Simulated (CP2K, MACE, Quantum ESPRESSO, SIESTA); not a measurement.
**How strongly do the parts of WSe2 on Al(111) (50 atoms) bind? Programs compared**

How much energy holds the two parts of WSe2 on Al(111) (50 atoms) together at one geometry, and how far do cheaper bases, tight binding and learned potentials lie from plane waves?

The results are calculated values.

## (1) The structure

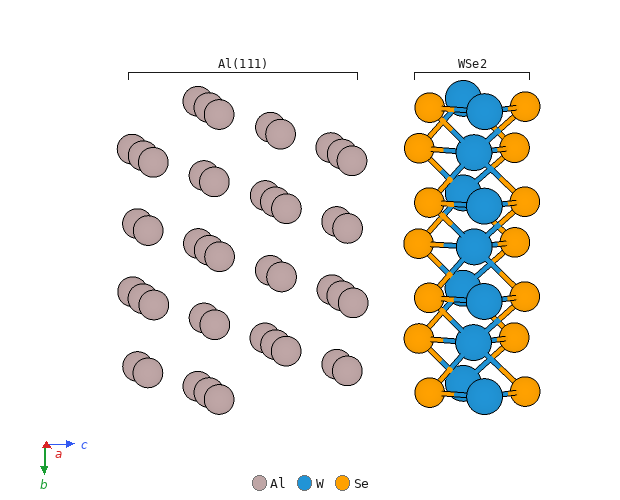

The cell (aluminium light grey, tungsten blue, selenium orange). Some periodic images of atoms are drawn too.

The cell holds 50 atoms (32 Al, 6 W and 12 Se), with edges of 5.75, 9.96 and 28.31 Å. Recipe: 1 layer(s) of WSe2 at its own lattice constant on a slab of Al(111) strained in the plane by up to 0.6 % to a common cell of 57 Å^2; gaps of 2.95 Å as starting values, 15 Å of vacuum, lowest layers held; not relaxed, displaced by a Gaussian of 0.01 Å. Lattice constants are starting values near those of PBE. Regions: Al(111), 32 atoms; WSe2, 18 atoms.

## (2) The reference input

Quantum ESPRESSO 7.5: Kohn-Sham DFT, PBE+D3(BJ), SSSP efficiency 1.3.0 pseudopotentials, plane waves. Its input, pw.in, for the unchanged cell:

```
&control
  calculation = 'scf'
  pseudo_dir = './pseudo'
  outdir = './tmp'
  disk_io = 'none'
  tprnfor = .true.
/
&system
  ibrav = 0
  nat = 50
  ntyp = 3
  ecutwfc = 45
  ecutrho = 360
  nosym = .true.
  occupations = 'smearing'
  smearing = 'fd'
  degauss = 0.003675
  vdw_corr = 'dft-d3'
  dftd3_version = 4
  dftd3_threebody = .false.
/
&electrons
  conv_thr = 2.5e-07
  electron_maxstep = 100
  mixing_beta = 0.2
  mixing_mode = 'local-TF'
  diagonalization = 'david'
/
ATOMIC_SPECIES
Al 26.982 Al.upf
W 183.840 W.upf
Se 78.971 Se.upf
CELL_PARAMETERS angstrom
5.75041 0.00000 0.00000
0.00000 9.96000 0.00000
0.00000 0.00000 28.30749
ATOMIC_POSITIONS crystal
Al 0.00282 0.16605 0.26476
Al 0.99813 0.00087 0.34653
Al 0.25303 0.08257 0.42986
Al 0.99957 0.16813 0.51142
[... 44 atom lines left out ...]
Se 0.66759 0.00014 0.73508
Se 0.66774 0.00023 0.61660
K_POINTS automatic
2 1 1 0 0 0
```

```console
$ OMP_NUM_THREADS=1 mpirun -np 4 pw.x -in pw.in > output.txt
```

The job ended after 13 min (4 MPI ranks of Arm Neoverse V2, shared host; peak memory 9.2 GiB).

It converged with an r.m.s. force component of 0.19 eV/Å.

## (3) Levels of theory

Every level solves the same cells as single points, and levels with atom-centred bases add cells with ghost atoms. CPU time is summed over a level's finished runs, on a host shared with the other runs, so it is rough; the force column is the median over cells of the r.m.s. difference of force components from the reference.

| level | basis or training data | k-points | runs finished | CPU time | peak memory (GiB) | force difference (meV/Å) |
| --- | --- | --- | --- | --- | --- | --- |
| QE, PBE+D3(BJ) | plane waves, SSSP efficiency, 45/360 Ry | 2×1×1 | 7 of 7 | 6.1 h | 9.3 | reference |
| CP2K double zeta, PBE+D3(BJ) | DZVP-MOLOPT-SR, GTH-PBE potentials, 600 Ry | 2×1×1 | 9 of 9 | - | - | 12 |
| CP2K double zeta, PBE+D4 | DZVP-MOLOPT-SR, GTH-PBE potentials, 600 Ry | 2×1×1 | 9 of 9 | - | - | 9.4 |
| MACE MP-0b2 small | trained on PBE(+U) plane-wave data | - | 7 of 7 | - | - | 159 |
| MACE MP-0b3 medium | trained on PBE(+U) plane-wave data | - | 7 of 7 | - | - | 137 |

The reference's own r.m.s. force component runs from 187 to 212 meV/Å over these cells.

## (4) Interaction energy

Whole cell less its two parts, each frozen at its place in the whole and solved in the same cell at the same level, so that each level's energy zero cancels. The face is 57.27 Å²; the nearest atoms of the two parts stand 3.09 Å apart. Counterpoise: each part solved again with the other's basis functions left in place, without its atoms.

| level | interaction (eV) | per area (meV/Å²) | with counterpoise (meV/Å²) | pairwise dispersion term (meV/Å²) | the rest (meV/Å²) | net force on the upper part, outwards (eV/Å) |
| --- | --- | --- | --- | --- | --- | --- |
| QE, PBE+D3(BJ) | -2.085 | -36.4 | - | -38.1 | 1.7 | -0.35 |
| CP2K double zeta, PBE+D3(BJ) | -2.095 | -36.6 | -34.6 | -37.8 | 1.2 | -0.26 |
| CP2K double zeta, PBE+D4 | -1.853 | -32.4 | -30.4 | -33.5 | 1.2 | -0.22 |
| MACE MP-0b2 small | -1.327 | -23.2 | - | - | - | -0.94 |
| MACE MP-0b3 medium | -1.149 | -20.1 | - | - | - | -1.26 |

The rest is the uncorrected interaction less the dispersion term. Worked for the reference: -37328.4547 eV for the whole, less -17200.5961 and -20125.7739 eV for the parts, leaves -2.0847 eV; over 57.27 Å² that is -36.4 meV/Å², or -0.58 J/m².

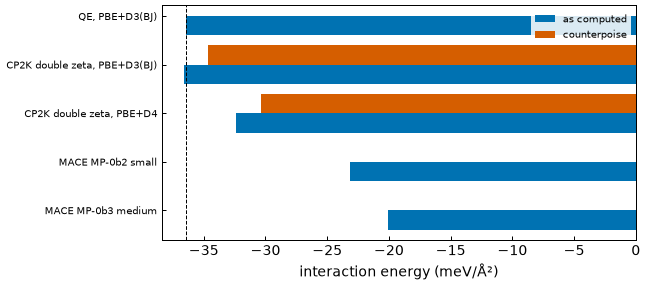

Interaction energy per area by level; the dashed line is the plane-wave reference.

## (5) Moving the upper part

The upper part is moved rigidly along the normal; energies are in meV/Å², less that of the unmoved cell at the same level, with no counterpoise.

| level | -0.3 Å | +0.4 Å | +1.2 Å | +3 Å |
| --- | --- | --- | --- | --- |
| QE, PBE+D3(BJ) | 1.79 | 4.10 | 15.81 | 29.63 |
| CP2K double zeta, PBE+D3(BJ) | 2.53 | 3.76 | 15.50 | 29.97 |
| CP2K double zeta, PBE+D4 | 2.66 | 3.50 | 14.63 | 27.83 |
| MACE MP-0b2 small | -3.81 | 6.66 | 19.69 | 23.18 |
| MACE MP-0b3 medium | -0.44 | 10.33 | 17.67 | 20.06 |

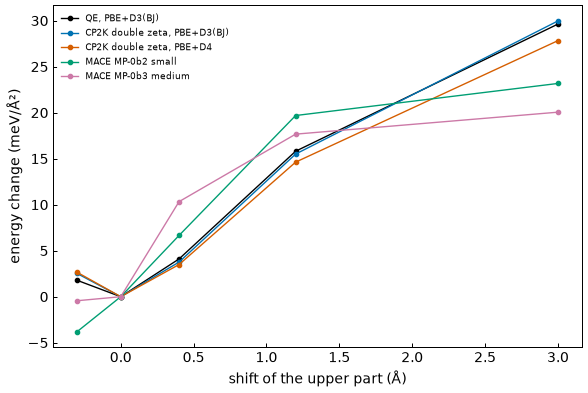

Energy against the shift of the upper part.

## (6) What came out

With plane waves (PBE+D3(BJ)) the parts bind by 36.4 meV/Å² at this geometry: the dispersion term gives -38.1 and the rest 1.7 meV/Å². The reference's net force on the upper part is 0.35 eV/Å towards the lower one, so its minimum lies at another spacing. CP2K double zeta, PBE+D3(BJ) gives -36.6 meV/Å²; counterpoise takes 2.0 off the binding and leaves -34.6, farther from the reference, which lies between the two.

CP2K double zeta, PBE+D3(BJ) shares the reference's dispersion term within 1 meV/Å², so agreement with it tests only the rest. Other functionals: CP2K double zeta, PBE+D4 -32.4 (-30.4 with counterpoise) meV/Å², to be set against -36.6 (-34.6 with counterpoise) for PBE+D3(BJ) in the same program and basis. The learned potentials give -23.2 (MACE MP-0b2 small) and -20.1 (MACE MP-0b3 medium) meV/Å². They carry no dispersion term, so the fair yardstick is the reference without it, 1.7 meV/Å². MACE MP-0b2 small and MACE MP-0b3 medium lie over 10 meV/Å² from it. Among the positions run, the reference is lowest at the unmoved cell; MACE MP-0b2 small at -0.3 Å and MACE MP-0b3 medium at -0.3 Å.

**Limits.** The parts are frozen, so their deformation isn't counted. Without counterpoise, atom-centred bases tend to overbind, since each part borrows the other's functions; counterpoise can overcorrect a small basis. The parts also feel their periodic images across the vacuum, and no dipole correction is made. No level relaxed the geometry, so these aren't equilibrium binding energies. The cell is under 6 Å thick along one periodic direction, so every atom has periodic images of itself close by, which move with it. Spin–orbit coupling is left out, which matters for the levels of the heavy elements. The reference isn't exact: its cutoffs and mesh weren't converged further here. The learned potentials mimic data converged in k, so the sampling error of the reference's coarse mesh counts against them here, while programs on the same mesh share it. The reference has no spin polarisation, so local moments can't form. Where levels are smeared, the DFT runs use Fermi–Dirac occupations at 580 K (0.05 eV), and energies are free energies.

[Logs are printed without paths, hosts, clocks, repeated set-up lines and the standing remarks that a program may print on its own settings, such as how far it seeks lower states.]

[Hosts, paths, dates, database ids (printed as entryN), source tags and the programs' standing remarks are cut or masked in the printed files.]
